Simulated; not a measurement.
# A vibronic line shape

A model of a colour centre with displaced harmonic modes; the modes are chosen for illustration and stand for no material. The left panel shows six vibrations and how strongly an electronic transition excites each, the right one the spectrum that follows at 200 K. The transition without any vibration lies at 3.108 eV (dashed).

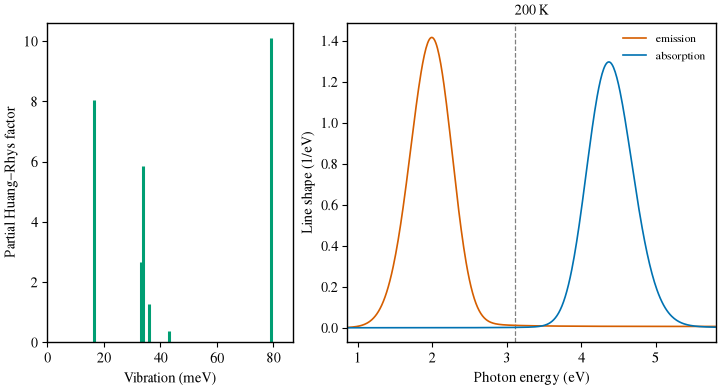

The Huang–Rhys factors add up to 28.27, the mean number of quanta that the transition leaves behind at low temperature. The mode at 79.0 meV carries the largest part of the relaxation energy, which is 1.28 eV in all. At absolute zero the zero-phonon line has a share exp(−28.27) = 5.3 × 10⁻¹³ of the line shape, before the factor of the photon energy that emission and absorption add, so the spectrum is all sideband. Emission peaks at 1.994 eV and absorption at 4.370 eV, on either side of the zero-phonon line.

Unless a measurement is named, the values are calculated.

The run (sum-sidebands (post-processing)) took 0.58 s on 1 thread of Arm Neoverse V2, shared host.
